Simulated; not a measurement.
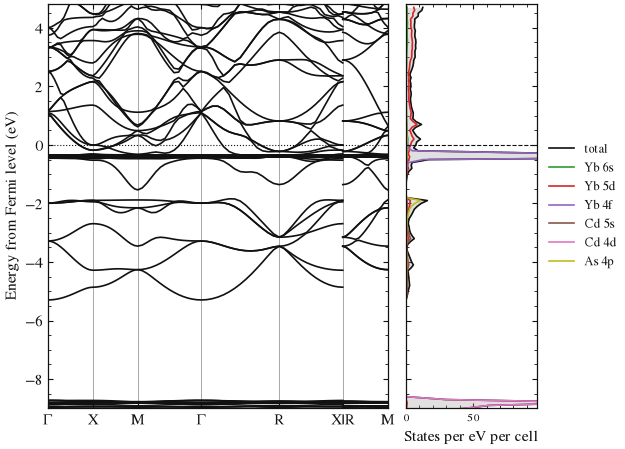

Band structure and density of states. Energies are counted from the Fermi level. The partial curves are projected on Löwdin-orthogonalised atomic shells.

> What lattice type does the k path imply?

A simple cubic lattice: the path Γ–X–M–Γ–R–X|R–M runs through the special points of its Brillouin zone.

System: Yb₃Cd₃As, space group Pm-3m, 7 atoms in the cell.

DFT PBE, scalar-relativistic, plane waves, PAW, no spin polarisation, 6×6×6 k mesh, 420 eV cutoff.

> Metal, semiconductor or insulator?

A metal: 4 bands cross the Fermi level along this path.

> Where is the centre of the Yb 4f band?

Over the range shown, the centre of the Yb 4f weight lies 0.4 eV below the Fermi level, and the shell is essentially full.

> Which levels at M lie nearest to the Fermi level?

At M the nearest levels lie 0.32 eV below and 0.33 eV above the Fermi level.

> On which lines of the path do bands cross the Fermi level?

Bands cross the Fermi level on every line of the path.

The structure is an invented one, so it need not be a known or stable phase. Spin-orbit coupling is left out, which matters for Yb.

The PBE single point behind this (7 atoms in its input) took 3.4 min of wall time on one thread of Arm Neoverse V1, with a peak memory of 1.2 GiB. The command was `dft run input.yaml --threads 1 --pin off --max-ram 2048MiB --backend cpu --events-out ev --progress --plain --runs-dir out`. The host was shared, so the time is rough. The program was a development build.
